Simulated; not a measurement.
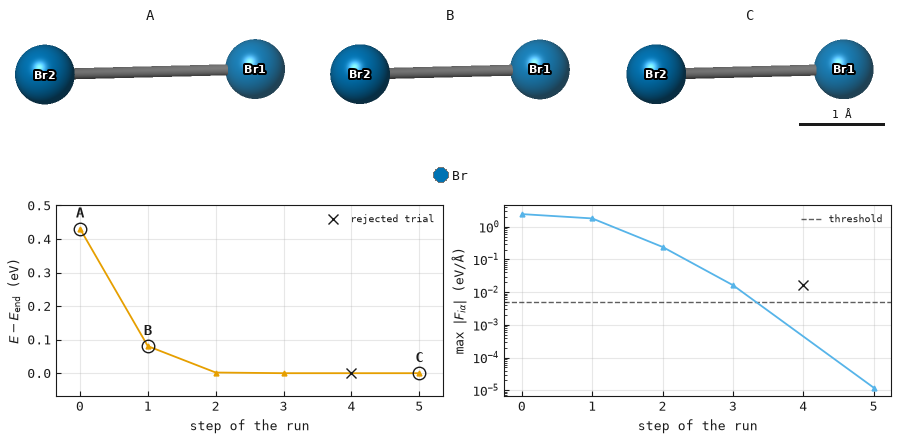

Frames of a relaxation of Br2, marked on the history of the run. Style: ball-and-stick. Shown at a tilt.

Level of theory: RKS PBE0-D4/def2-TZVP. Set-up: force threshold 0.005 eV/Å; at most 200 steps.

Q: What happens along the run?

A: Over 4 accepted moves (5 points after the start) the energy falls by 0.431 eV. The largest force component goes from 2.4 to under 0.0001 eV/Å. The line search rejected the trial step at point 4 of the run. The largest moves after the best rigid fit, 0.14 Å, are those of Br1 and Br2. Among the contacts that change: Br1–Br2 2.559 → 2.281 Å. From step 0 to 1: Br atoms move most (0.19 Å), energy −0.351 eV. From step 1 to 5: Br atoms move most (0.05 Å), energy −0.081 eV.

Run time: the PBE0-D4/def2-TZVP relaxation behind this (2 atoms in its input) took 5.5 s of wall time on 4 threads of Arm Neoverse V2. The host was shared, so the time is rough. The program was a development build.
